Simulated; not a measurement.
# Ni on the Cd site in CdSe: how the atoms around it move

Ni on the Cd site in CdSe, a crystal with space group P6₃mc: charge state +1, in a supercell of 72 atoms whose total spin moment was set to 1 μB. The atoms were relaxed with r²SCAN.

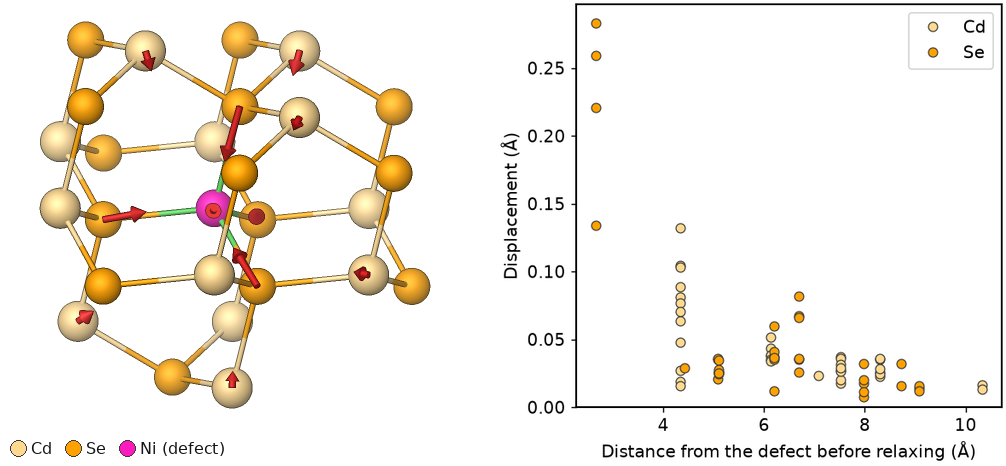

Left: the surroundings of the defect before relaxing, with arrows 5 times as long as the displacements. Right: how far each other atom moves.

The nearest neighbours of the Ni atom are four Se. Their distance from it shrinks from 2.66 to 2.44 Å on average. Ni itself leaves the site's centre by 0.11 Å. The largest displacement of another atom is 0.28 Å; beyond 6.5 Å, half the shortest distance between a defect and its periodic image, no atom moves by more than 0.09 Å.

Run time: 49 s on 1 × NVIDIA H100 80GB HBM3 with 5 threads of AMD EPYC 7R13 (Zen 3), shared host (relaxation of atoms, r2SCAN, spin-polarised, Cd35NiSe36, 72 atoms, charge +1, k-mesh 1×1×1, cutoff 500 eV).
